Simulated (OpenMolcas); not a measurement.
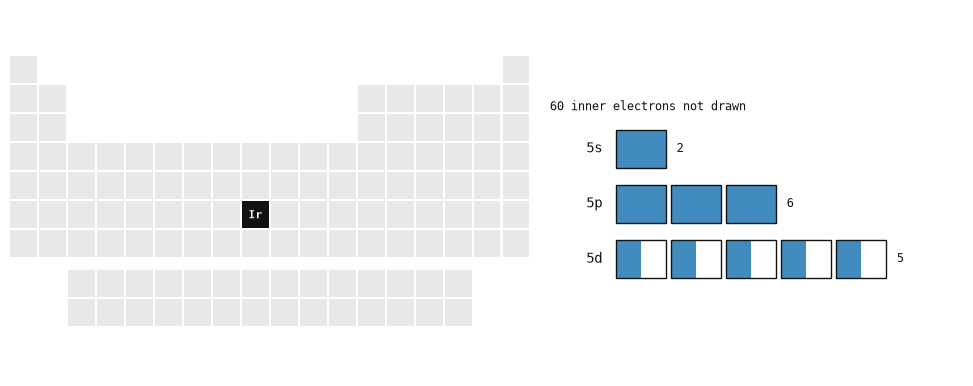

Left, the place of iridium in the periodic table; right, the outer shells of the leading configuration of the lowest level: a box for each of the 2l + 1 orbitals, shaded by the share of the shell that is filled, with the electron count at the right.

Ir⁴⁺ complex: multiconfigurational calculation (part 1 of 2)

- system: Ir⁴⁺ with 6 ligands (F; octahedron, 1.935 Å), embedded in Cs2GeF6 by model potentials and point charges, whose field is part of the energies.
- method: state-averaged CASSCF, active space 5 electrons in the shell 5d, basis ANO-RCC-VTZP on the metal and ANO-RCC-VDZP on the ligands, DKH2 scalar Hamiltonian, spin-orbit coupling by RASSI with atomic mean-field integrals (OpenMolcas)

**Input file**
```
&GATEWAY
Basis set
Ir.ANO-RCC-VTZP.
Ir1 0.0 0.0 0.0 Angstrom
End of basis
Basis set
F.ANO-RCC-VDZP.
L1 1.935000 0.000000 0.000000 Angstrom
L2 0.000000 1.935000 0.000000 Angstrom
L3 0.000000 0.000000 1.935000 Angstrom
End of basis
Basis set
Cs.EMB-AIMP.Seijo.0s.0s.ECP.Cs2GeF6.
PseudoCharge
* 16 symmetry-unique lattice sites within 7.6 angstrom
End of basis
Basis set
F.EMB-AIMP.Seijo.0s.0s.ECP.Cs2GeF6.
PseudoCharge
* 27 symmetry-unique lattice sites within 7.6 angstrom
End of basis
Basis set
Ge.EMB-AIMP.Seijo.0s.0s.ECP.Cs2GeF6.
PseudoCharge
* 6 symmetry-unique lattice sites within 7.6 angstrom
End of basis
Symmetry
XYZ
AngMom=0.0 0.0 0.0
AMFI
RICD
XField
1358 Angstrom 0
* Evjen-weighted lattice charges
&SEWARD
&RASSCF
FileOrb=start.orb
Symmetry=1
Spin=6
nActEl=5 0 0
Inactive=30 34
Ras2=5 0
CIRoot=1 1 1
SDav=1
CIMx=300
Iter=150 100
PrWF=0.3
OrbListing=Nothing
MaxOrb=0
LevShft=1.0
>>> COPY $Project.JobIph JOB001
&RASSCF
FileOrb=start.orb
Symmetry=1
Spin=4
nActEl=5 0 0
Inactive=30 34
Ras2=5 0
CIRoot=24 24 1
SDav=24
CIMx=300
Iter=150 100
PrWF=0.3
OrbListing=Nothing
MaxOrb=0
LevShft=1.0
>>> COPY $Project.JobIph JOB002
&RASSCF
FileOrb=start.orb
Symmetry=1
Spin=2
nActEl=5 0 0
Inactive=30 34
Ras2=5 0
CIRoot=75 75 1
SDav=75
CIMx=300
Iter=150 100
PrWF=0.3
OrbListing=Nothing
MaxOrb=0
LevShft=1.0
>>> COPY $Project.JobIph JOB003
&RASSI
NrOfJobIphs=3 1 24 75
1
1 2 3 4 5 6 7 8 9 10 11 12 13 14 15 16 17 18 19 20 21 22 23 24
1 2 3 4 5 6 7 8 9 10 11 12 13 14 15 16 17 18 19 20 21 22 23 24 25 26 27
28 29 30 31 32 33 34 35 36 37 38 39 40 41 42 43 44 45 46 47 48 49 50 51
52 53 54 55 56 57 58 59 60 61 62 63 64 65 66 67 68 69 70 71 72 73 74 75
IphNames
JOB001
JOB002
JOB003
EJob
SpinOrbit
DIPRint=1.0
SOCoupling=1000.0
Subsets=2
Property=9
'ANGMOM' 1 'ANGMOM' 2 'ANGMOM' 3 'MLTPL  1' 1 'MLTPL  1' 2 'MLTPL  1' 3
'AMFI' 1 'AMFI' 2 'AMFI' 3
SOProperty=3
'ANGMOM' 1 'ANGMOM' 2 'ANGMOM' 3
```

The file start.orb holds starting orbitals from an earlier step. A driver script formed the levels outside the program, from RASSI's spin-orbit matrix and the active-space energies, averaged over the components of each term or state.

Hardware: 1 thread of Arm Neoverse V1, 24 GiB of memory available, shared host.

Run as:
```bash
OMP_NUM_THREADS=1 MOLCAS_MEM=2457 MOLCAS_PROJECT=a pymolcas a.inp > a.log  # once for each step of the input, in one work folder
```

**The program's output (extracts)**
```
--- SEWARD ---
Basis set label: IR.ANO-RCC...8S7P5D3F1G.

      Electronic valence basis set:
      ------------------
      Associated Effective Charge  77.000000 au
      Associated Actual Charge     77.000000 au
      Nuclear Model: Point charge

      Shell  nPrim  nBasis  Cartesian Spherical Contaminant
         s      24       8        X
         p      21       7        X
         d      15       5                 X
         f      11       3                 X
         g       4       1                 X
                  Relativistic Douglas-Kroll-Hess integrals:
                    - DKH order of Hamiltonian: 2
                    - DKH order of Properties : 0
                  Atomic mean-field integrals
--- RASSCF ---
Wave function specifications:
      -----------------------------

      Number of closed shell electrons         128
      Number of electrons in active shells       5
      Max number of holes in RAS1 space          0
      Max nr of electrons in RAS3 space          0
      Number of inactive orbitals               64
      Number of active orbitals                  5
      Number of secondary orbitals              99
      Spin quantum number                      2.5
      State symmetry                             1
Orbital specifications:
      -----------------------

      Symmetry species                           1   2
                                                ag  au
      Frozen orbitals                            0   0
      Inactive orbitals                         30  34
      Active orbitals                            5   0
      RAS1 orbitals                              0   0
      RAS2 orbitals                              5   0
      RAS3 orbitals                              0   0
      Secondary orbitals                        49  50
      Deleted orbitals                           0   0
      Number of basis functions                 84  84
      Number of CSFs                             1
      Number of root(s) required                 1
      Iter CI   SX   CI       RASSCF       Energy    max ROT     max BLB   max BLB  Level Ln srch  Step   QN
          iter iter root      energy       change     param      element    value   shift minimum  type update
 Nr of preliminary CI iterations:   1
      Total energies have been shifted. Add               -18000.00 au
        1   1   11    1  -407.10163476    0.00E+00  -1.02E-01*  35  50 1  3.70E-01*  1.27   0.00    SX    NO
        2   1   12    1  -408.19602630   -1.09E+00* -1.04E-01*  30  33 1  1.46E-01*  0.93   0.00    SX    NO
        3   1   13    1  -408.42868939   -2.33E-01* -5.54E-02   30  33 1  7.10E-02*  0.74   0.00    SX    NO
        4   1   12    1  -408.46903220   -4.03E-02* -2.52E-02   30  33 1  3.19E-02*  0.68   0.00    SX    NO
        5   1   11    1  -408.47794494   -8.91E-03* -2.11E-02   30  33 1  1.77E-02*  0.67   1.93    LS   YES
        6   1   11    1  -408.48062310   -2.68E-03*  8.30E-03   13  38 2  1.37E-02*  0.66   1.11    QN   YES
        7   1   10    1  -408.48130031   -6.77E-04*  3.20E-03   13  48 2  5.64E-03*  0.65   1.01    QN   YES
        8   1    9    1  -408.48144437   -1.44E-04*  4.63E-04   13  48 2  7.88E-04*  0.66   1.12    QN   YES
        9   1    8    1  -408.48145305   -8.68E-06* -2.55E-04   22  52 2 -2.70E-04*  0.66   1.23    QN   YES
       10   1    8    1  -408.48145436   -1.31E-06* -1.97E-04   30  33 1  1.18E-04*  0.66   1.43    QN   YES
       11   1    7    1  -408.48145470   -3.40E-07* -6.47E-05   19  44 2 -4.50E-05   0.66   1.25    QN   YES
       12   1    7    1  -408.48145475   -4.69E-08*  2.31E-05   18  45 1  3.11E-05   0.66   1.30    QN   YES
       13   1    6    1  -408.48145475   -7.31E-09   7.29E-06   18  45 1  1.35E-05   0.66   1.26    QN   YES
      Convergence after 13 iterations
       14   1    6    1  -408.48145475   -1.02E-09   7.29E-06   18  45 1  4.20E-06   0.66   1.26    QN   YES
      Natural orbitals and occupation numbers for root  1
      sym 1:   1.000000   1.000000   1.000000   1.000000   1.000000
::    RASSCF root number  1 Total energy: -18408.48145475
--- RASSCF ---
Wave function specifications:
      -----------------------------

      Number of closed shell electrons         128
      Number of electrons in active shells       5
      Max number of holes in RAS1 space          0
      Max nr of electrons in RAS3 space          0
      Number of inactive orbitals               64
      Number of active orbitals                  5
      Number of secondary orbitals              99
      Spin quantum number                      1.5
      State symmetry                             1
Orbital specifications:
      -----------------------

      Symmetry species                           1   2
                                                ag  au
      Frozen orbitals                            0   0
      Inactive orbitals                         30  34
      Active orbitals                            5   0
      RAS1 orbitals                              0   0
      RAS2 orbitals                              5   0
      RAS3 orbitals                              0   0
      Secondary orbitals                        49  50
      Deleted orbitals                           0   0
      Number of basis functions                 84  84
      Number of CSFs                            24
      Number of root(s) required                24
      Iter CI   SX   CI       RASSCF       Energy    max ROT     max BLB   max BLB  Level Ln srch  Step   QN
          iter iter root      energy       change     param      element    value   shift minimum  type update
 Nr of preliminary CI iterations:   1
      Total energies have been shifted. Add               -18000.00 au
        1   1   11    0  -408.35297634    0.00E+00  -1.23E-02   32  47 1 -1.35E-02*  0.67   0.00    SX    NO
        2   1   11    0  -408.35476965   -1.79E-03*  7.15E-03   26  34 1 -7.81E-03*  0.67   0.00    SX    NO
        3   1   10    0  -408.35533693   -5.67E-04*  4.55E-03   26  34 1 -4.97E-03*  0.67   0.00    SX    NO
        4   1   10    0  -408.35553306   -1.96E-04*  2.85E-03   26  34 1 -3.11E-03*  0.66   0.00    SX    NO
        5   1    9    0  -408.35560399   -7.09E-05*  4.20E-03   26  34 1 -1.98E-03*  0.66   2.50    LS   YES
        6   1    8    0  -408.35564542   -4.14E-05*  4.64E-04   24  45 1 -5.19E-04*  0.66   1.05    QN   YES
        7   1    8    0  -408.35564692   -1.50E-06*  4.17E-04   24  45 1 -2.94E-04*  0.66   1.90    LS   YES
        8   1    8    0  -408.35564736   -4.39E-07*  2.62E-04   17  38 2  3.28E-04*  0.66   1.01    QN   YES
        9   1    7    0  -408.35564775   -3.90E-07*  1.12E-04   15  50 2  8.78E-05   0.66   1.00    QN   YES
       10   1    7    0  -408.35564780   -5.26E-08*  1.50E-05   26  42 2  2.67E-05   0.66   1.10    QN   YES
       11   1    6    0  -408.35564781   -7.17E-09  -1.32E-05   28  44 2  8.43E-06   0.66   1.43    QN   YES
      Convergence after 11 iterations
       12   1    6    0  -408.35564781   -1.32E-09  -1.32E-05   24  45 1  2.54E-06   0.66   1.43    QN   YES
      Natural orbitals and occupation numbers for root  1
      sym 1:   1.000250   1.000617   0.006856   1.993142   0.999135
      Natural orbitals and occupation numbers for root  2
      sym 1:   1.001852   1.991540   0.008448   1.001272   0.996887
      Natural orbitals and occupation numbers for root  3
      sym 1:   1.991333   1.002063   0.996642   1.001308   0.008653
::    RASSCF root number  1 Total energy: -18408.52528134
::    RASSCF root number  2 Total energy: -18408.52528134
::    RASSCF root number  3 Total energy: -18408.52528134
::    RASSCF root number  4 Total energy: -18408.49867600
::    RASSCF root number  5 Total energy: -18408.49867600
::    RASSCF root number  6 Total energy: -18408.49867600
::    RASSCF root number  7 Total energy: -18408.38719219
::    RASSCF root number  8 Total energy: -18408.38188788
::    RASSCF root number  9 Total energy: -18408.38188788
::    RASSCF root number 10 Total energy: -18408.37085477
::    RASSCF root number 11 Total energy: -18408.37085477
::    RASSCF root number 12 Total energy: -18408.37085477
::    RASSCF root number 13 Total energy: -18408.36048674
::    RASSCF root number 14 Total energy: -18408.36048674
::    RASSCF root number 15 Total energy: -18408.32535845
::    RASSCF root number 16 Total energy: -18408.32535845
::    RASSCF root number 17 Total energy: -18408.32535845
::    RASSCF root number 18 Total energy: -18408.31656436
::    RASSCF root number 19 Total energy: -18408.21165904
::    RASSCF root number 20 Total energy: -18408.21165904
::    RASSCF root number 21 Total energy: -18408.21165904
::    RASSCF root number 22 Total energy: -18408.18385098
::    RASSCF root number 23 Total energy: -18408.18385098
::    RASSCF root number 24 Total energy: -18408.18385098
--- RASSCF ---
Wave function specifications:
      -----------------------------

      Number of closed shell electrons         128
      Number of electrons in active shells       5
      Max number of holes in RAS1 space          0
      Max nr of electrons in RAS3 space          0
      Number of inactive orbitals               64
      Number of active orbitals                  5
      Number of secondary orbitals              99
      Spin quantum number                      0.5
      State symmetry                             1
Orbital specifications:
      -----------------------

      Symmetry species                           1   2
                                                ag  au
      Frozen orbitals                            0   0
      Inactive orbitals                         30  34
      Active orbitals                            5   0
      RAS1 orbitals                              0   0
      RAS2 orbitals                              5   0
      RAS3 orbitals                              0   0
      Secondary orbitals                        49  50
      Deleted orbitals                           0   0
      Number of basis functions                 84  84
      Number of CSFs                            75
      Number of root(s) required                75
      Iter CI   SX   CI       RASSCF       Energy    max ROT     max BLB   max BLB  Level Ln srch  Step   QN
          iter iter root      energy       change     param      element    value   shift minimum  type update
 Nr of preliminary CI iterations:   1
      Total energies have been shifted. Add               -18000.00 au
        1   1   10    0  -408.28178745    0.00E+00  -7.63E-03   27  31 1 -8.35E-03*  0.65   0.00    SX    NO
        2   1   11    0  -408.28244748   -6.60E-04*  4.35E-03   27  31 1 -4.76E-03*  0.64   0.00    SX    NO
        3   1   10    0  -408.28265580   -2.08E-04*  2.86E-03   27  31 1 -3.13E-03*  0.64   0.00    SX    NO
        4   1   10    0  -408.28272852   -7.27E-05*  1.79E-03   27  31 1 -1.96E-03*  0.64   0.00    SX    NO
        5   1    9    0  -408.28275539   -2.69E-05*  2.65E-03   27  31 1 -1.27E-03*  0.64   2.50    LS   YES
        6   1    8    0  -408.28277169   -1.63E-05*  4.19E-04   24  45 1 -2.92E-04*  0.64   1.08    QN   YES
        7   1    8    0  -408.28277250   -8.07E-07*  3.69E-04   23  35 1  2.24E-04*  0.64   1.75    QN   YES
        8   1    7    0  -408.28277289   -3.96E-07* -6.56E-05   19  38 2  6.16E-05   0.64   1.03    QN   YES
        9   1    7    0  -408.28277292   -2.60E-08*  1.22E-05   15  50 2  3.19E-05   0.64   0.98    QN   YES
       10   1    6    0  -408.28277292   -4.36E-09  -5.10E-06   32  44 2 -7.35E-06   0.64   1.31    QN   YES
      Convergence after 10 iterations
       11   1    6    0  -408.28277293   -7.49E-10  -5.10E-06   23  56 1 -1.90E-06   0.64   1.31    QN   YES
      Natural orbitals and occupation numbers for root  1
      sym 1:   1.013453   1.979831   0.005458   1.979828   0.021429
      Natural orbitals and occupation numbers for root  2
      sym 1:   1.980312   1.980456   0.020873   1.012828   0.005531
      Natural orbitals and occupation numbers for root  3
      sym 1:   1.980322   1.012817   0.020864   1.980465   0.005532
::    RASSCF root number  1 Total energy: -18408.61627045
::    RASSCF root number  2 Total energy: -18408.61627045
::    RASSCF root number  3 Total energy: -18408.61627045
::    RASSCF root number  4 Total energy: -18408.48056994
::    RASSCF root number  5 Total energy: -18408.48056994
::    RASSCF root number  6 Total energy: -18408.48056994
::    RASSCF root number  7 Total energy: -18408.47883199
::    RASSCF root number  8 Total energy: -18408.46891436
::    RASSCF root number  9 Total energy: -18408.46891436
::    RASSCF root number 10 Total energy: -18408.46891436
::    RASSCF root number 11 Total energy: -18408.46099349
::    RASSCF root number 12 Total energy: -18408.46099349
::    RASSCF root number 13 Total energy: -18408.43647771
::    RASSCF root number 14 Total energy: -18408.43647771
::    RASSCF root number 15 Total energy: -18408.43647771
::    RASSCF root number 16 Total energy: -18408.43133391
::    RASSCF root number 17 Total energy: -18408.43133391
::    RASSCF root number 18 Total energy: -18408.43133391
::    RASSCF root number 19 Total energy: -18408.41501370
::    RASSCF root number 20 Total energy: -18408.38633149
::    RASSCF root number 21 Total energy: -18408.38633149
::    RASSCF root number 22 Total energy: -18408.34202692
::    RASSCF root number 23 Total energy: -18408.33176093
::    RASSCF root number 24 Total energy: -18408.33176093
::    RASSCF root number 25 Total energy: -18408.33176093
::    RASSCF root number 26 Total energy: -18408.32292934
::    RASSCF root number 27 Total energy: -18408.32292934
::    RASSCF root number 28 Total energy: -18408.31079874
::    RASSCF root number 29 Total energy: -18408.31079874
::    RASSCF root number 30 Total energy: -18408.31079874
```

(Continued in part 2.) Outcome of the run: converged.

Cost: the OpenMolcas run behind this (15 atoms in its input) took 72 s on one thread of Arm Neoverse V1. The machine was shared with other jobs.
